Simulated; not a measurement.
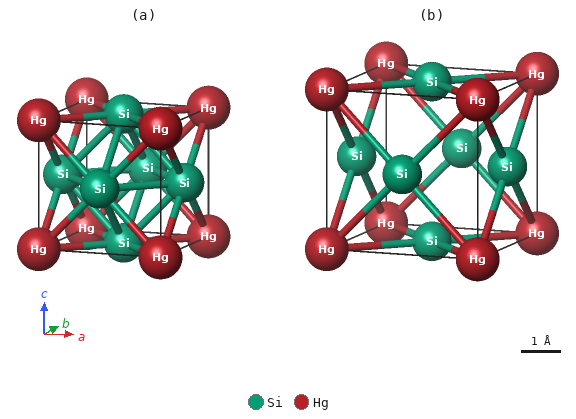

The structure of crystalline Si₃Hg (a generated structure, set up in Pm-3m) (coarse preliminary run) before (left) and after (right) a relaxation, at one scale.

Style: ball-and-stick. Shown: the cell of the calculation, slightly off an axis.

The calculation used an electronic-structure code, DFT PBE, scalar-relativistic, plane waves, PAW.

The input:
```yaml
crystal:
  lattice:
    - [3.3649898039, 0.0, 0.0]
    - [0.0, 3.3649898039, 0.0]
    - [0.0, 0.0, 3.3649898039]
  atoms:
    - { symbol: Si, position: [0.0, 0.5, 0.5] }
    - { symbol: Si, position: [0.5, 0.0, 0.5] }
    - { symbol: Si, position: [0.5, 0.5, 0.0] }
    - { symbol: Hg, position: [0.0, 0.0, 0.0] }
basis:
  ecutwfc: 420
kpoints:
  mp_grid: { grid: [6, 6, 6] }
hamiltonian:
  xc: pbe
scf:
  occupations: { method: gaussian, width: 0.1 }
output:
  forces: true
  stress: true
  eigenvalues: true
relax:
  adjacent_minimum: "off"
  f_tol: 0.05
  max_steps: 80
  cell: { stress_tol: 0.5 }
```

Summarise the run.

Answer. No atom moves by more than 0.005 Å relative to the cell. Cell: a = b = c 3.365 → 4.171 Å (+24.0 %). Volume +90.5 %. Some distances before and after: Si1–Si2 2.379 → 2.949 Å, Si1–Hg4 2.379 → 2.949 Å. The space group stays Pm-3m (No. 221). The energy falls by 2891 meV per atom in 8 accepted moves (10 points after the start). All forces vanish by symmetry, so only the cell relaxes. Pressure: 194.64 GPa at the start and 0.08 GPa at the end. At 2 points the geometry stayed and the basis and grid were re-selected for the new cell (energy shift of 75.1 meV per atom at most each time). The run took about 16 core-seconds on a shared host.
